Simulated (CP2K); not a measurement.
# SiHOF3 (sif3oh): PM3

What is the energy change on altering one bond length of SiHOF3 (sif3oh) at PM3? Input form: an ASE script.

The calculation is run with CP2K 2026.2.

4 further runs of the same task are left out: 2 that didn't finish, 2 set aside as unsound or not needed.

### 1 The system as given

SiHOF3 has 6 atoms, charge 0, and is taken as a singlet. As SMILES, `O[Si](F)(F)F`. Geometry: relaxed at PBE0-D4/def2-TZVP.

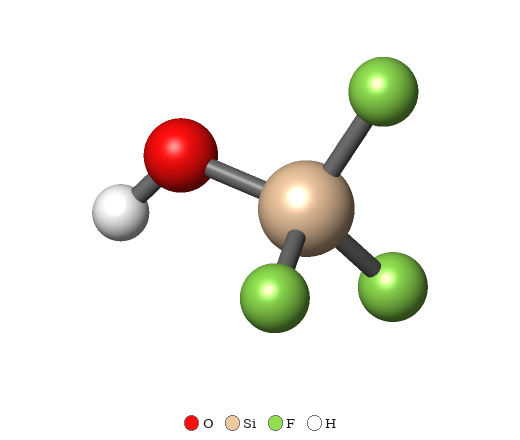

The structure, seen from a chosen angle (oxygen red, silicon light orange, fluorine green, hydrogen white).

### 2 Energy and gradient at PM3

File molecule.xyz:

```xyz
6

O     -0.219800     0.531700     1.122400
Si     0.217900    -0.093400    -0.288700
F     -0.639100     0.464300    -1.482900
F      0.075600    -1.658700    -0.320700
F      1.718500     0.281100    -0.527400
H     -1.111000     0.410900     1.451000
```

File cp2k_ase.py:

```python
import numpy as np
from ase.io import read
from ase.calculators.cp2k import CP2K

atoms = read("molecule.xyz")
atoms.set_cell([14.8, 14.2, 14.9])
atoms.center()
template = """
&FORCE_EVAL
    METHOD QUICKSTEP
    &DFT
        &QS
            METHOD PM3
            EPS_DEFAULT 1.0E-10
            &SE
                &COULOMB
                    CUTOFF [angstrom] 50
                    RC_RANGE [angstrom] 0
                &END COULOMB
                &EXCHANGE
                    CUTOFF [angstrom] 50
                    RC_RANGE [angstrom] 0
                &END EXCHANGE
            &END SE
        &END QS
        &POISSON
            PERIODIC NONE
            POISSON_SOLVER ANALYTIC
        &END POISSON
        &SCF
            SCF_GUESS ATOMIC
            EPS_SCF 1.0E-07
            MAX_SCF 80
            &DIAGONALIZATION
                ALGORITHM STANDARD
            &END DIAGONALIZATION
            &MIXING
                METHOD DIRECT_P_MIXING
                ALPHA 0.4
            &END MIXING
        &END SCF
        ! extra output
        &PRINT
            &MOMENTS
                PERIODIC F
                REFERENCE COM
                MAX_MOMENT 1
            &END MOMENTS
            &MO ON
                ENERGIES T
                OCCUPATION_NUMBERS T
                NDIGITS 6
                &EACH
                    QS_SCF 0
                &END EACH
                ADD_LAST NUMERIC
            &END MO
            &HIRSHFELD OFF
            &END HIRSHFELD
        &END PRINT
    &END DFT
    ! atoms, cell and kinds
    &SUBSYS
    &END SUBSYS
&END FORCE_EVAL
"""
calc = CP2K(command="cp2k.psmp -s", label="qs", inp=template, basis_set=None, basis_set_file=None, potential_file=None, pseudo_potential=None, xc=None, cutoff=None, max_scf=None, charge=None, uks=False,
            force_eval_method=None, print_level="LOW", poisson_solver=None, stress_tensor=False)
atoms.calc = calc
e = atoms.get_potential_energy()
f = atoms.get_forces()
print(f"energy = {e:.6f} eV")
print("forces (eV/angstrom):")
for s, v in zip(atoms.get_chemical_symbols(), f):
    print(f"{s:2s} {v[0]:10.5f} {v[1]:10.5f} {v[2]:10.5f}")
```

The run is started by

```
$ OMP_NUM_THREADS=1 python cp2k_ase.py
```

Standard output:

```text
energy = -1710.766734 eV
forces (eV/angstrom):
O    -1.49315    0.82897    2.43352
Si    0.58085   -0.77554   -1.77687
F    -0.32762    0.22102   -0.40782
F    -0.06360   -0.56584    0.02174
F     0.61493    0.14843   -0.10722
H     0.68858    0.14296   -0.16335
```

qs.out:

```text
CP2K| version string:                                       CP2K version 2026.2
 CP2K| Input file name                                                    qs.inp

 GLOBAL| Basis set file name                                           BASIS_SET
 GLOBAL| Potential file name                                           POTENTIAL
 GLOBAL| Coordinate file name                                      __STD_INPUT__
 GLOBAL| Method name                                                        CP2K
 GLOBAL| Project name                                                         qs
 GLOBAL| Run type                                                   ENERGY_FORCE
 GLOBAL| FFT library                                                       FFTW3
 GLOBAL| Diagonalization library                                       ScaLAPACK
 GLOBAL| Global print level                                                  LOW
 GLOBAL| Total number of message passing processes                             1
 GLOBAL| Number of threads for this process                                    1
 GLOBAL| CPU model name           Intel(R) Xeon(R) Platinum 8259CL CPU @ 2.50GHz

 GENERATE|  Preliminary Number of Bonds generated:                             0
 GENERATE|  Achieved consistency in connectivity generation.

 *** WARNING in qs_kind_types.F:2264 :: Information provided in the input ***
 *** file regarding BASIS for KIND <O> will be ignored!                   ***

 *** WARNING in qs_kind_types.F:2264 :: Information provided in the input ***
 *** file regarding BASIS for KIND <Si> will be ignored!                  ***

 *** WARNING in qs_kind_types.F:2264 :: Information provided in the input ***
 *** file regarding BASIS for KIND <F> will be ignored!                   ***

 *** WARNING in qs_kind_types.F:2264 :: Information provided in the input ***
 *** file regarding BASIS for KIND <H> will be ignored!                   ***

[... 52 lines left out ...]
  Step     Update method      Time    Convergence         Total energy    Change
[... 19 lines left out ...]
  *** SCF run converged in    17 steps ***
[... 6 lines left out ...]
  Total energy [eV]:                                        -1710.76673371135780
[... 2 lines left out ...]
  Heat of formation [kcal/mol]:                              -369.23924573837331
[... 12 lines left out ...]
 SE_DIPOLE| Dipole type                                             non-periodic
 SE_DIPOLE| Moment [a.u.]           0.56094538       0.04915625      -0.25602855
 SE_DIPOLE| Moment [Debye]          1.42578079       0.12494271      -0.65075961
 SE_DIPOLE| Derivative [a.u.]       0.00000000       0.00000000       0.00000000

 ENERGY| Total FORCE_EVAL ( QS ) energy [hartree]            -62.869523385124232

 -------------------------------------------------------------------------------
 -                                                                             -
 -                                T I M I N G                                  -
 -                                                                             -
 -------------------------------------------------------------------------------
 SUBROUTINE                       CALLS  ASD         SELF TIME        TOTAL TIME
                                MAXIMUM       AVERAGE  MAXIMUM  AVERAGE  MAXIMUM
 CP2K                                 1  1.0    0.136    0.136    0.269    0.269
 qs_forces                            1  2.0    0.000    0.000    0.098    0.098
 qs_energies                          1  3.0    0.000    0.000    0.091    0.091
 scf_env_do_scf                       1  4.0    0.000    0.000    0.086    0.086
 scf_env_do_scf_inner_loop           17  5.0    0.003    0.003    0.086    0.086
 qs_scf_new_mos                      17  6.0    0.001    0.001    0.064    0.064
 calculate_dm_sparse                 17  7.0    0.000    0.000    0.030    0.030
 cp_dbcsr_plus_fm_fm_t               17  8.0    0.001    0.001    0.030    0.030
 dbcsr_multiply_generic              17  9.0    0.002    0.002    0.023    0.023
 read_input                           1  2.0    0.014    0.014    0.021    0.021
 rebuild_ks_matrix                   18  6.8    0.000    0.000    0.016    0.016
 build_se_fock_matrix                18  7.8    0.001    0.001    0.015    0.015
 qs_ks_update_qs_env                 17  6.0    0.000    0.000    0.015    0.015
 copy_dbcsr_to_fm                    17  7.0    0.001    0.001    0.013    0.013
 dbcsr_complete_redistribute         34  9.0    0.004    0.004    0.012    0.012
 -------------------------------------------------------------------------------

 -------------------------------------------------------------------------------
```

Wall time 3.6 s (1 thread of Intel Xeon Platinum 8259CL at 2.50GHz (Skylake/Cascade Lake), shared host); peak memory 0.18 GiB.

### 3 The distorted shape, same level

File molecule.xyz:

```xyz
6

O     -0.519896     0.456806     1.170136
Si    -0.082196    -0.168294    -0.240964
F     -0.939196     0.389406    -1.435164
F     -0.224496    -1.733594    -0.272964
F      1.718500     0.281100    -0.527400
H     -1.411096     0.336006     1.498736
```

File run.py:

```python
import numpy as np
from ase.io import read
from ase.calculators.cp2k import CP2K

atoms = read("molecule.xyz")
atoms.set_cell([15.1, 14.2, 14.9])
atoms.center()
template = """
&FORCE_EVAL
   METHOD QS
   &DFT
      CHARGE 0
      MULTIPLICITY 1
      &QS
         METHOD PM3
         EPS_DEFAULT 1.0E-10
         &SE
            &COULOMB
               CUTOFF [angstrom] 50
               RC_RANGE [angstrom] 0
            &END COULOMB
            &EXCHANGE
               CUTOFF [angstrom] 50
               RC_RANGE [angstrom] 0
            &END EXCHANGE
         &END SE
      &END QS
      &POISSON
         PERIODIC NONE
         POISSON_SOLVER ANALYTIC
      &END POISSON
      &SCF
         SCF_GUESS ATOMIC
         EPS_SCF 1.0E-07
         MAX_SCF 80
         &DIAGONALIZATION
            ALGORITHM STANDARD
         &END DIAGONALIZATION
         &MIXING
            METHOD DIRECT_P_MIXING
            ALPHA 0.4
         &END MIXING
      &END SCF
      &PRINT
         &MOMENTS
            PERIODIC F
            REFERENCE COM
            MAX_MOMENT 1
         &END MOMENTS
         &MO ON
            ENERGIES T
            OCCUPATION_NUMBERS T
            NDIGITS 6
            &EACH
               QS_SCF 0
            &END EACH
            ADD_LAST NUMERIC
         &END MO
         &HIRSHFELD OFF
         &END HIRSHFELD
      &END PRINT
   &END DFT
   &SUBSYS
   &END SUBSYS
&END FORCE_EVAL
"""
calc = CP2K(command="cp2k.psmp -s", label="job", inp=template, basis_set=None, basis_set_file=None, potential_file=None, pseudo_potential=None, xc=None, cutoff=None, max_scf=None, charge=None, uks=False,
            force_eval_method=None, print_level="LOW", poisson_solver=None, stress_tensor=False)
atoms.calc = calc
print("E / eV:", round(atoms.get_potential_energy(), 6))
forces = atoms.get_forces()
print(np.array2string(forces, precision=5, suppress_small=True))
print("largest force / (eV/A): %.4f" % np.linalg.norm(forces, axis=1).max())
```

The run is started by

```
$ OMP_NUM_THREADS=1 python run.py
```

Standard output:

```text
E / eV: -1709.609706
[[-1.13556  0.82746  2.21059]
 [ 6.01663  0.55554 -2.68806]
 [ 0.1805   0.16885 -0.18215]
 [ 0.27928 -0.12719 -0.0213 ]
 [-6.00465 -1.53837  0.88228]
 [ 0.66379  0.11371 -0.20136]]
largest force / (eV/A): 6.6132
```

job.out:

```text
CP2K| version string:                                       CP2K version 2026.2
 CP2K| Input file name                                                   job.inp

 GLOBAL| Basis set file name                                           BASIS_SET
 GLOBAL| Potential file name                                           POTENTIAL
 GLOBAL| Coordinate file name                                      __STD_INPUT__
 GLOBAL| Method name                                                        CP2K
 GLOBAL| Project name                                                        job
 GLOBAL| Run type                                                   ENERGY_FORCE
 GLOBAL| FFT library                                                       FFTW3
 GLOBAL| Diagonalization library                                       ScaLAPACK
 GLOBAL| Global print level                                                  LOW
 GLOBAL| Total number of message passing processes                             1
 GLOBAL| Number of threads for this process                                    1
 GLOBAL| CPU model name           Intel(R) Xeon(R) Platinum 8259CL CPU @ 2.50GHz

 GENERATE|  Preliminary Number of Bonds generated:                             0
 GENERATE|  Achieved consistency in connectivity generation.

 *** WARNING in qs_kind_types.F:2264 :: Information provided in the input ***
 *** file regarding BASIS for KIND <O> will be ignored!                   ***

 *** WARNING in qs_kind_types.F:2264 :: Information provided in the input ***
 *** file regarding BASIS for KIND <Si> will be ignored!                  ***

 *** WARNING in qs_kind_types.F:2264 :: Information provided in the input ***
 *** file regarding BASIS for KIND <F> will be ignored!                   ***

 *** WARNING in qs_kind_types.F:2264 :: Information provided in the input ***
 *** file regarding BASIS for KIND <H> will be ignored!                   ***

[... 52 lines left out ...]
  Step     Update method      Time    Convergence         Total energy    Change
[... 22 lines left out ...]
  *** SCF run converged in    20 steps ***
[... 6 lines left out ...]
  Total energy [eV]:                                        -1709.60970632722388
[... 2 lines left out ...]
  Heat of formation [kcal/mol]:                              -342.55755828974793
[... 12 lines left out ...]
 SE_DIPOLE| Dipole type                                             non-periodic
 SE_DIPOLE| Moment [a.u.]           1.02265916       0.16302456      -0.33195949
 SE_DIPOLE| Moment [Debye]          2.59934006       0.41436705      -0.84375678
 SE_DIPOLE| Derivative [a.u.]       0.00000000       0.00000000       0.00000000

 ENERGY| Total FORCE_EVAL ( QS ) energy [hartree]            -62.827003409285034

 -------------------------------------------------------------------------------
 -                                                                             -
 -                                T I M I N G                                  -
 -                                                                             -
 -------------------------------------------------------------------------------
 SUBROUTINE                       CALLS  ASD         SELF TIME        TOTAL TIME
                                MAXIMUM       AVERAGE  MAXIMUM  AVERAGE  MAXIMUM
 CP2K                                 1  1.0    0.201    0.201    0.355    0.355
 qs_forces                            1  2.0    0.000    0.000    0.121    0.121
 qs_energies                          1  3.0    0.000    0.000    0.113    0.113
 scf_env_do_scf                       1  4.0    0.000    0.000    0.109    0.109
 scf_env_do_scf_inner_loop           20  5.0    0.003    0.003    0.109    0.109
 qs_scf_new_mos                      20  6.0    0.001    0.001    0.082    0.082
 calculate_dm_sparse                 20  7.0    0.000    0.000    0.042    0.042
 cp_dbcsr_plus_fm_fm_t               20  8.0    0.001    0.001    0.041    0.041
 dbcsr_multiply_generic              20  9.0    0.002    0.002    0.032    0.032
 rebuild_ks_matrix                   21  6.9    0.000    0.000    0.020    0.020
 build_se_fock_matrix                21  7.9    0.001    0.001    0.019    0.019
 qs_ks_update_qs_env                 20  6.0    0.000    0.000    0.019    0.019
 read_input                           1  2.0    0.011    0.011    0.018    0.018
 copy_dbcsr_to_fm                    20  7.0    0.001    0.001    0.015    0.015
 build_fock_matrix_coulomb           21  8.9    0.004    0.004    0.014    0.014
 -------------------------------------------------------------------------------

 -------------------------------------------------------------------------------
```

Run time: 3.6 s. Hardware: 1 thread of Intel Xeon Platinum 8259CL at 2.50GHz (Skylake/Cascade Lake), shared host; peak memory 0.18 GiB.

### 4 Outcome

Level: PM3.

| quantity | value |
| --- | --- |
| first shape: total energy | -62.86952 Eh |
| first shape: dipole moment | 1.57 D |
| first shape: HOMO energy | -12.14 eV |
| first shape: heat of formation | -369.2 kcal/mol |
| distorted shape: total energy | -62.82700 Eh |
| distorted shape: dipole moment | 2.76 D |
| distorted shape: HOMO energy | -12.38 eV |
| distorted shape: heat of formation | -342.6 kcal/mol |
| energy change with the Si2–F5 bond stretched from 1.565 to 1.878 Å | 1.157 eV |

What this shows: With the Si2–F5 bond stretched from 1.565 to 1.878 Å the energy rises by 1.16 eV (112 kJ/mol). The first shape isn't relaxed at this level, so the change isn't measured from a minimum.
